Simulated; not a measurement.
# SnSe2/SnSe2 (1T multilayer): the gap up the ladder of methods

Aim: the gap of SnSe2/SnSe2 (1T multilayer) at several levels of theory on one structure, with the time that each takes.

Main program and level: unnamed code; density functionals, hybrids and G0W0, plane waves, PAW.

## (1) Set-up

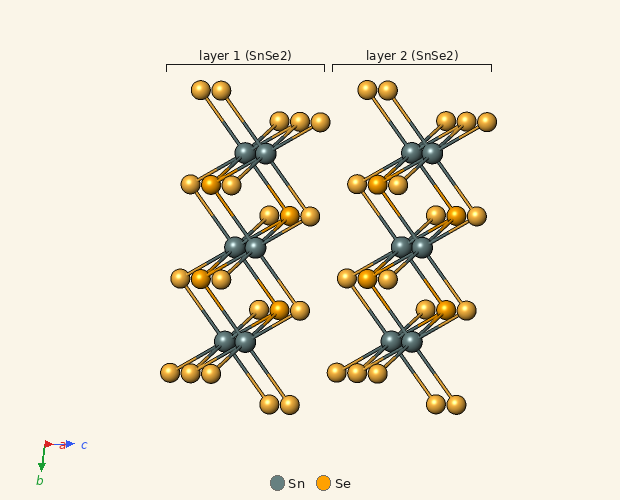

The starting structure, seen from the side, with the c axis across the page (tin teal, selenium orange). 1×2×1 cells are drawn. Some periodic images of atoms are drawn too.

The cell holds 6 atoms: 2 Sn and 4 Se. Its edges and angles: a = 3.839 Å, b = 3.839 Å, c = 41.500 Å, α = 90.0°, β = 90.0°, γ = 120.0°. It derives from Se2Sn1. Regions: layer 1 (SnSe2), 3 atoms (1 Sn and 2 Se); layer 2 (SnSe2), 3 atoms (1 Sn and 2 Se). Vacuum lies along c.

The structure was relaxed with PBE-D3(BJ). At the settings of the band run the largest force is still 0.10 eV/Å. The runs that relaxed it are not among those shown. The Coulomb interaction is cut off across the vacuum.

The logs state that the PAW files were generated under PBE.

## (2) PBE on the 6×6×1 mesh

Levels along a band path and on the mesh show where this functional puts the band edges.

This step: DFT, PBE, plane waves, PAW; PAW set soft_1.

Input file input.yaml:

```yaml
crystal:
  lattice:
    - [3.8393244952, 0.0, 0.0]
    - [-1.9196622476, 3.3249525462, 0.0]
    - [0.0, 0.0, 41.5]
  atoms:
    - { symbol: Sn, position: [0.0, 0.0, 0.4280748414] }
    - { symbol: Se, position: [0.3333333333, 0.6666666667, 0.4664791567] }
    - { symbol: Se, position: [0.6666666667, 0.3333333333, 0.3896829254] }
    - { symbol: Sn, position: [0.0, 0.0, 0.5719251586] }
    - { symbol: Se, position: [0.3333333333, 0.6666666667, 0.6103170746] }
    - { symbol: Se, position: [0.6666666667, 0.3333333333, 0.5335208433] }
  periodic: [true, true, false]
kpoints:
  mp_grid: { grid: [6, 6, 1] }
  band_path:
    path:
      - [0, 0, 0]
      - [0.5, 0, 0]
      - [0.3333333333333, 0.3333333333333, 0]
      - [0, 0, 0]
    npoints: 10
hamiltonian:
  xc: pbe
  pseudopotentials: { kind: paw, paw: { folder: soft_1 } }
scf:
  occupations: { method: fermi_dirac, width: 0.02 }
  n_extra_bands: 6
output:
  eigenvalues: true
  forces: true
  stress: true
  write_density: true
  write_potential: true
  elf: true
  volumetric_format: npy
```

Started as:

```console
$ dft run input.yaml --threads 3 --pin off --max-ram 92160MiB --backend cuda --events-out ev --progress --plain --runs-dir out --devices 1 --max-vram 13GiB
```

Numbers of over 12 decimals in the logs are rounded to 6 here.

Log:

```text
scf.n_extra_bands = 6 over 46 filled bands (N_el = 92.0): the run solves 52 bands
GPUs: using 1 of 1 available (devices: 1).
Engine: dft, x86_64-unknown-linux-gnu
Pseudopotentials: kind: paw
Pseudopotential: Sn, paw, valence charge 14, recommended cutoff 420 eV (normal), soft_1/Sn.paw
Pseudopotential: Se, paw, valence charge 16, recommended cutoff 420 eV (normal), soft_1/Se.paw
Functional definition: PBE
  parameter kappa = 0.804
  parameter beta = 0.066725
  exchange = pbe_x(kappa = kappa, mu = beta*pi^2/3)
  correlation = pbe_c(beta = beta)
device memory: the entry about to start is reckoned to put 6.0 GiB on a device that reports 36.3 GiB free (of which the cap on the GPU budget leaves the run 13.0 GiB)
GPU FFT provider: cuFFT
GPU libraries: cuBLAS 13.8.2, cuFFT 12.4.0, cuSOLVER 12.3.4
Crystal: 6 atoms, lattice volume = 529.771 Å³
Basis set: ecut = 420 eV, 10339 PW (Γ), exchange–correlation on 54×54×576 points (8 copies of the dense FFT grid, shifted against one another)
Bands: 52, of which v1, the nominal top of the filled ones, is band 46 counted from 1 (45 counted from 0)
Symmetry: 12 space group operations
Space group: P-3m1 (ITA 164), of the structure as read, at distance tolerance 8.1e-5 Å
k-points: 7 of 36
Non-local potential: Sn, projectors of the file, l = 0: 2, l = 1: 2, l = 2: 2, l = 3: 1
Non-local potential: Se, projectors of the file, l = 0: 2, l = 1: 2, l = 2: 3, l = 3: 1
PAW form: soft (Blöchl's): semilocal exchange-correlation on the pseudo side does not see the compensation charge
PAW one-centre angular grid: Sn, 590 points (default); XC on 64 Gauss nodes
PAW one-centre angular grid: Se, 590 points (default); XC on 64 Gauss nodes
Initial density: superposition of atomic densities (neutral atoms: chi_scale 0, normalization atom)
Initial wavefunctions: pseudopotential atomic-orbital guess
GPU buffer pool allocated for 209952 grid points (all kernels)
GPU transforms: local potential and band sums: pruned to the plane-wave sphere, on 25×25×288
Functional: x = pbe(κ = 0.804, μ = 0.219515), c = pbe(β = 0.066725)
iter 1 solved again at ethr=2.19e-3 eV; its pass at ethr=3.10e-3 eV (dr2=2.02e0 eV) is discarded
SCF iter   1: F=—  HF=-33927.420242 eV  |F-HF|=—  |Δ(HF+E_count)|=         —  Δρ=1.60e-2  dr2=2.03e0  ethr=2.19e-3  ⟨swp⟩=1.6  Hψ=2400  notcnv=0
preconditioner: auto → Resta (q_TF=auto, 2.038 Å⁻¹)  ε∞=1.6  [insulator: Δε(μ)=0.974 eV  Ē_g=14.677 eV  σ=0.020 eV  W_gap=1.00  n_scr=92 (ndim 8)  ℏωp=11.6 eV  f_vac=0.695  D(μ)=0.00/eV (n_scr^D=0)  ε∞_Penn≈1.6  vacuum switching on, ρ_ref=1.6e-2 e/Å³]
SCF iter   2: F=—  HF=-33926.911864 eV  |F-HF|=—  |Δ(HF+E_count)|=   5.08e-1  Δρ=7.05e-3  dr2=2.64e-1  ethr=2.19e-3  ⟨swp⟩=4.3  Hψ=702  notcnv=0
SCF iter   3: F=—  HF=-33926.883654 eV  |F-HF|=—  |Δ(HF+E_count)|=   2.82e-2  Δρ=3.59e-3  dr2=6.53e-2  ethr=2.87e-4  ⟨swp⟩=3.9  Hψ=640  notcnv=0  defer=12
SCF iter   4: F=—  HF=-33926.894355 eV  |F-HF|=—  |Δ(HF+E_count)|=   1.07e-2  Δρ=1.58e-3  dr2=1.23e-1  ethr=7.09e-5  ⟨swp⟩=3.9  Hψ=590  notcnv=0  defer=12
SCF iter   5: F=—  HF=-33926.884046 eV  |F-HF|=—  |Δ(HF+E_count)|=   1.03e-2  Δρ=7.92e-4  dr2=1.67e-2  ethr=7.09e-5  ⟨swp⟩=3.9  Hψ=487  notcnv=0  defer=12
SCF iter   6: F=—  HF=-33926.882864 eV  |F-HF|=—  |Δ(HF+E_count)|=   1.18e-3  Δρ=2.41e-4  dr2=5.70e-4  ethr=1.82e-5  ⟨swp⟩=2.9  Hψ=538  notcnv=0  defer=12
SCF iter   7: F=—  HF=-33926.882782 eV  |F-HF|=—  |Δ(HF+E_count)|=   8.19e-5  Δρ=5.73e-5  dr2=4.10e-5  ethr=6.20e-7  ⟨swp⟩=2.7  Hψ=551  notcnv=0  defer=12
SCF iter   8: F=—  HF=-33926.883061 eV  |F-HF|=—  |Δ(HF+E_count)|=   2.79e-4  Δρ=1.75e-5  dr2=1.76e-6  ethr=4.46e-8  ⟨swp⟩=3.3  Hψ=693  notcnv=0  defer=12
SCF iter   9: F=—  HF=-33926.883062 eV  |F-HF|=—  |Δ(HF+E_count)|=   8.37e-7  Δρ=5.68e-6  dr2=1.78e-7  ethr=1.92e-9  ⟨swp⟩=3.1  Hψ=691  notcnv=0  defer=12
SCF iter  10: F=-33926.883062 eV  HF=-33926.883062 eV  |F-HF|=2.56e-8  |Δ(HF+E_count)|=   5.96e-8  Δρ=1.82e-6  dr2=3.54e-8  ethr=1.09e-10  ⟨swp⟩=23.7  Hψ=3918  notcnv=0
SCF 1 converged in 10 iterations: F = -33926.883062 eV  dr2 = 3.54e-8
[...]
device memory: the entry about to start is reckoned to put 4.3 GiB on a device that reports 38.5 GiB free (of which the cap on the GPU budget leaves the run 13.0 GiB)
NSCF: frozen V_eff on 31 k-points
SCF converged after 10 iterations
Free energy (F): -33926.883062 eV
Harris-Foulkes:  -33926.883062 eV  (|F-HF|=2.56e-8)
Internal energy: -33926.883062 eV  (E = F + TS)
E sigma→0 (E₀):  -33926.883062 eV
Fermi energy:    -5.602398 eV
--- Per-component energies (eV) ---
  E_band       = -3000.925414
  E_kinetic    = 778.944675
  E_local      = -407355.026795  (includes V_loc(G=0)·N_el)
  E_nonlocal   = -1127.213104
  E_hartree    = 203314.358555
  E_xc         = -590.542828
  E_vxc        = -520.181711  (∫ρ·V_xc dr)
  E_paw        = -17263.449548  (= ΣΔE_a)
  E_vpaw       = -1406.109053  (= ΣTr[D̂ρ^β])
  E_aug_tail   = -0.000926  (compensation charges beyond the density's cutoff)
  E_ewald      = 188316.046908
  E_smearing   = -0.000000  (= −TS)
  E_closure    = -0.000000  (closes the sum)
  Σ components = -33926.883062   (vs F -33926.883062, Δ=0.00e0)
--- Forces (eV/Å), atoms counted from 1 ---
  atom   1  Sn    -0.00000000     0.00000000    -0.06810593
  atom   2  Se    -0.00000000     0.00000000    -0.02496534
  atom   3  Se     0.00000000    -0.00000000    -0.09594043
  atom   4  Sn    -0.00000000    -0.00000000     0.06810593
  atom   5  Se     0.00000000     0.00000000     0.09594043
  atom   6  Se    -0.00000000    -0.00000000     0.02496534
  max |Σ_I F_I| component: 6.94e-18 eV/Å
--- 2D stress c σ (N/m, compression-positive) ---
        2.366895      -0.000000       0.000000
        0.000000       2.366895       0.000000
        0.000000       0.000000       0.000000
  P = ½ c Tr σ = 2.3669 N/m
--- Band table (eV; the first three rows and the last of 7) ---
  k-point 0: bands = [... 42 lower, -6.1674, -6.1674, -6.0454, -6.0454, -4.6884, -3.7971, -2.9253, -2.8128, ... 2 higher]
  k-point 1: bands = [... 42 lower, -7.0867, -6.2046, -6.1463, -5.9430, -3.9456, -3.6412, -2.2195, -1.8520, ... 2 higher]
  k-point 2: bands = [... 42 lower, -6.9739, -6.4546, -6.3970, -6.1034, -4.8551, -4.4768, -1.9291, -1.6812, ... 2 higher]
  k-point 6: bands = [... 42 lower, -7.2705, -7.2705, -6.4694, -6.4694, -4.6053, -3.8528, -1.1438, -1.1438, ... 2 higher]
```

Elapsed: 12 s, on 1 × NVIDIA H100 80GB HBM3 (shared by 6 runs) with 3 threads of AMD EPYC 7R13 (Zen 3), shared host; peak memory 1.1 GiB; 11 s of CPU time.

The column dr2 measures how far the density is from self-consistency, as an energy; F and HF (Harris–Foulkes) agree once it is small.

Numbers from this step:

| Quantity | Value |
| --- | --- |
| filled bands | 46 |
| gap | 0.6642 eV |
| valence top at | k = (0.150, 0.000, 0.000) |
| conduction bottom at | M |
| least direct gap | 0.9350 eV |
| cell height | 41.5 Å |
| thickness between outer atoms | 9.156 Å |
| ionisation potential (top face) | 5.940 eV |
| electron affinity (top face) | 5.276 eV |

Over mesh and path the gap is 0.664 eV, from k = (0.150, 0.000, 0.000) to k = (0.500, 0.000, 0.000). The least direct gap found is 0.935 eV, at k = (0.500, 0.000, 0.000).

## (3) PBE+SOC on the 6×6×1 mesh

This run has two-component orbitals with spin-orbit coupling.

This step: DFT, PBE with spin-orbit coupling, plane waves, PAW; PAW set soft_1.

input.yaml, as its differences from that of step 2:

```diff
@@ -17,13 +17,16 @@
     path:
-      - [0, 0, 0]
-      - [0.5, 0, 0]
-      - [0.3333333333333, 0.3333333333333, 0]
-      - [0, 0, 0]
-    npoints: 10
+      - [0.0, 0.0, 0.0]
+      - [0.5, 0.0, 0.0]
+      - [0.3333333333, 0.3333333333, 0.0]
+      - [0.15, 0.0, 0.0]
+    npoints: 1
 hamiltonian:
   xc: pbe
-  pseudopotentials: { kind: paw, paw: { folder: soft_1 } }
+  pseudopotentials: { kind: paw_fr, paw: { folder: soft_1 } }
 scf:
   occupations: { method: fermi_dirac, width: 0.02 }
-  n_extra_bands: 6
+  n_extra_bands: 12
+magnetization:
+  noncollinear: true
+  spin_orbit: true
 output:
@@ -32,5 +35 @@
   stress: true
-  write_density: true
-  write_potential: true
-  elf: true
-  volumetric_format: npy
```

Log:

```text
[...]
GPUs: using 1 of 1 available (devices: 1).
[...]
non-collinear run that drives no moment, with spin-orbit: no starting moment large enough to seed its density (crystal.atoms[].spin), no starting occupations that ask for one, no magnetisation constraint and no magnetic field, so the semilocal B_xc is pinned to zero
[...]
GPU FFT provider: cuFFT
GPU libraries: cuBLAS 13.8.2, cuFFT 12.4.0, cuSOLVER 12.3.4
Crystal: 6 atoms, lattice volume = 529.771 Å³
Basis set: ecut = 420 eV, 10339 PW (Γ), exchange–correlation on 54×54×576 points (8 copies of the dense FFT grid, shifted against one another)
Bands: 104, of which v1, the nominal top of the filled ones, is band 92 counted from 1 (91 counted from 0)
Symmetry: 12 space group operations + 12 with time reversal
[...]
k-points: 7 of 36
[...]
atom   2  Se    -0.00000000     0.00000000    -0.02095365
  atom   3  Se     0.00000000    -0.00000000    -0.10094540
  atom   4  Sn     0.00000000    -0.00000000     0.06751924
  atom   5  Se     0.00000000     0.00000000     0.10094540
  atom   6  Se    -0.00000000    -0.00000000     0.02095365
  max |Σ_I F_I| component: 3.47e-18 eV/Å
--- 2D stress c σ (N/m, compression-positive) ---
        2.420846      -0.000000       0.000000
        0.000000       2.420846       0.000000
        0.000000       0.000000       0.000000
  P = ½ c Tr σ = 2.4208 N/m
--- Band table (eV; the first three rows and the last of 7) ---
  k-point 0: bands = [... 88 lower, -6.0291, -6.0291, -5.9078, -5.9078, -4.6700, -4.6700, -3.7816, -3.7816, ... 8 higher]
  k-point 1: bands = [... 88 lower, -6.1283, -6.1283, -5.9054, -5.9054, -3.9412, -3.9412, -3.6338, -3.6338, ... 8 higher]
  k-point 2: bands = [... 88 lower, -6.3644, -6.3644, -6.0736, -6.0736, -4.8424, -4.8424, -4.4657, -4.4657, ... 8 higher]
  k-point 6: bands = [... 88 lower, -6.5090, -6.5090, -6.4266, -6.4266, -4.5984, -4.5984, -3.8461, -3.8461, ... 8 higher]
[key lines of the parts left out:]
SCF converged after 10 iterations
Magnetization: |M| = 0.0000 μB,  M = (+0.0000, +0.0000, +0.0000) μB
Free energy (F): -33931.829095 eV
Fermi energy:    -5.573070 eV
```

Run time: 10 s. Hardware: 1 × NVIDIA H100 80GB HBM3 (shared by 6 runs) with 3 threads; peak memory 1.3 GiB.

Numbers from this step:

| Item | Value |
| --- | --- |
| gap | 0.6474 eV |
| valence top at | k = (0.150, 0.000, 0.000) |
| conduction bottom at | M |
| least direct gap | 0.9423 eV |
| cell height | 41.5 Å |
| thickness between outer atoms | 9.156 Å |
| ionisation potential (top face) | 5.905 eV |
| electron affinity (top face) | 5.257 eV |

Over mesh and listed points the gap is 0.647 eV, from k = (0.150, 0.000, 0.000) to k = (0.500, 0.000, 0.000). The least direct gap found is 0.942 eV, at k = (0.500, 0.000, 0.000). PBE+SOC against PBE: 0.647 − 0.664 = −0.017 eV, with the same mesh, set of files (read in its fully relativistic form for the spin-orbit run) and cutoff, and both edges at the same k points. The spin-orbit run sees mesh and listed points alone, so its gap is an upper bound: the coupling can move an edge off these points, and the change over the zone, its sign included where it is small, is not known.

## (4) HSE06 on the 6×6×1 mesh

HSE06 mixes in a quarter of exact exchange at short range.

This step: DFT, HSE06, plane waves, PAW; PAW set soft_1.

input.yaml, the sections that differ from step 3:

```yaml
hamiltonian:
  xc: hse06
  pseudopotentials: { kind: paw, paw: { folder: soft_1 } }
scf:
  occupations: { method: fixed }
  n_extra_bands: 6
output:
  eigenvalues: true
  write_density: true
  write_potential: true
  elf: true
  volumetric_format: npy
# crystal, kpoints: as in step 3
# magnetization: removed
```

Log:

```text
[...]
GPUs: using 1 of 1 available (devices: 1).
[...]
davidson cushion auto → on  (no smearing: the cushion is to keep the highest requested band from converging to the state above it; pin scf.eigensolver.cushion to override)
[...]
GPU FFT provider: cuFFT
GPU libraries: cuBLAS 13.8.2, cuFFT 12.4.0, cuSOLVER 12.3.4
Crystal: 6 atoms, lattice volume = 529.771 Å³
Basis set: ecut = 420 eV, 10339 PW (Γ)
[...]
k-point 0: bands = [... 42 lower, -6.7216, -6.7216, -6.5875, -6.5875, -4.5031, -3.5913, -2.6620, -2.5556, ... 2 higher]
  k-point 1: bands = [... 42 lower, -7.7446, -6.7805, -6.6983, -6.4775, -3.7502, -3.4139, -1.9222, -1.5327, ... 2 higher]
  k-point 2: bands = [... 42 lower, -7.6375, -7.0419, -6.9731, -6.6545, -4.7461, -4.3298, -1.6125, -1.3796, ... 2 higher]
  k-point 6: bands = [... 42 lower, -7.9448, -7.9448, -7.0712, -7.0712, -4.4572, -3.6191, -0.7908, -0.7908, ... 2 higher]
  the weakly bound empty levels are not read free of the cell's end (exact_exchange)
[key lines of the parts left out:]
Free energy (F): -33941.105770 eV
Fermi energy:    -6.477547 eV
```

The job ended after 47 s (1 × NVIDIA H100 80GB HBM3 (shared by 6 runs) with 3 threads; peak memory 1.7 GiB).

This step gave:

| Property | Result |
| --- | --- |
| gap | 1.290 eV |
| valence top at | k = (0.150, 0.000, 0.000) |
| conduction bottom at | M |
| least direct gap | 1.590 eV |
| ionisation potential (top face) | 6.474 eV |
| electron affinity (top face) | 5.184 eV |
| exact-exchange fraction | 0.25 |

Over mesh and listed points the gap is 1.290 eV, from k = (0.150, 0.000, 0.000) to k = (0.500, 0.000, 0.000). The least direct gap found is 1.590 eV, at k = (0.500, 0.000, 0.000). On the 6×6×1 mesh alone the same run gives 1.293 eV, so that mesh misses an edge of HSE06: 1.293 − 1.290 = +0.003 eV. HSE06 against PBE: 1.290 − 0.664 = +0.626 eV, with the same mesh, files and cutoff, and both edges at the same k points. The program's warnings for this run: xc potential rough in thin density.

## (5) G0W0@PBE, 6×6×1 mesh, 704 empty bands, screening to 70 eV, PAW set soft_1 files

G0W0 replaces the xc potential by a self-energy built once from the orbitals of the start. Levels are corrected in the window of bands that the input names, at points of the mesh.

This step: G0W0 on PBE, plane waves, PAW; PAW set soft_1.

input.yaml, as its differences from that of step 4:

```diff
@@ -15,11 +15,4 @@
   mp_grid: { grid: [6, 6, 1] }
-  band_path:
-    path:
-      - [0.0, 0.0, 0.0]
-      - [0.5, 0.0, 0.0]
-      - [0.3333333333, 0.3333333333, 0.0]
-      - [0.15, 0.0, 0.0]
-    npoints: 1
 hamiltonian:
-  xc: hse06
+  xc: pbe
   pseudopotentials: { kind: paw, paw: { folder: soft_1 } }
@@ -27,8 +20,8 @@
   occupations: { method: fixed }
-  n_extra_bands: 6
-output:
-  eigenvalues: true
-  write_density: true
-  write_potential: true
-  elf: true
-  volumetric_format: npy
+  convergence: { dr2_threshold: 1.0e-10 }
+gw:
+  n_empty_bands: 704
+  ecut_chi: 70.0
+  qp_bands: [v2, c2]
+  qp_kpoints: band_edges
+  screening: { model: contour_deformation }
```

Log:

```text
GPUs: using 1 of 1 available (devices: 1).
[...]
GPU FFT provider: cuFFT
GPU libraries: cuBLAS 13.8.2, cuFFT 12.4.0, cuSOLVER 12.3.4
Crystal: 6 atoms, lattice volume = 529.771 Å³
Basis set: ecut = 420 eV, 10339 PW (Γ)
Bands: 56, of which v1, the nominal top of the filled ones, is band 46 counted from 1 (45 counted from 0)
Symmetry: 12 space group operations
[...]
k-points: 7 of 36
[...]
1    48     -3.6410   -12.0205    -3.1983   -15.6942  0.7191    -3.1574    -3.1657  root
[...]
6    45     -6.4693   -17.0475     1.9200   -14.7540  0.7002    -6.8502    -6.8427  root
     6    46     -6.4693   -17.0475     1.9200   -14.7540  0.7002    -6.8502    -6.8427  root
     6    47     -4.6051   -10.8723    -2.9119   -14.1638  0.7332    -4.2206    -4.2256  root
     6    48     -3.8526   -11.4821    -3.3289   -15.2713  0.7087    -3.3804    -3.3923  root
[key lines of the parts left out:]
SCF converged after 13 iterations
Free energy (F): -33926.883043 eV
Fermi energy:    -5.942849 eV
```

Run time: 59 s. Hardware: 1 × NVIDIA H100 80GB HBM3 (shared by 6 runs) with 3 threads; peak memory 2.8 GiB.

Numbers from this step:

```yaml
bands_summed: 750
plane_waves_in_the_screening_matrix: 747
g0w0_gap_over_the_corrected_points: 1.318 eV
k_of_the_valence_top: 0, 0.1667, 0
k_of_the_conduction_bottom: 0, -0.5, 0
starting_gap_on_the_mesh: 0.6673 eV
z_at_the_valence_top: 0.7139
z_at_the_conduction_bottom: 0.7398
least_direct_g0w0_gap_over_the_corrected_points: 1.609 eV
```

Over all 7 irreducible mesh points the G0W0 gap is 1.318 eV, from k = (0.000, 0.167, 0.000) to k = (0.000, -0.500, 0.000). The PBE gap of this run on the mesh is 0.667 eV. The two states that bound the G0W0 gap lie that far apart at the start, so the correction of the gap is 1.318 − 0.667 = +0.651 eV.

(Part 1 of 2 ends here.)

[Paths, hosts, dates, memory and timing lines, banners, echoed tables and standing remarks are left out of the program output.]

[Logs are printed without paths, hosts, clocks, repeated set-up lines and the standing remarks that a program may print on its own settings, such as how far it seeks lower states.]

[Runs of the session that timed out or met a known fault of the program may be left out.]

[Cells called generated may have been cut or substituted from an entry of the Crystallography Open Database or the Materials Project.]

[Hosts, paths, dates, database ids (printed as entryN), source tags and the programs' standing remarks are cut or masked in the printed files.]
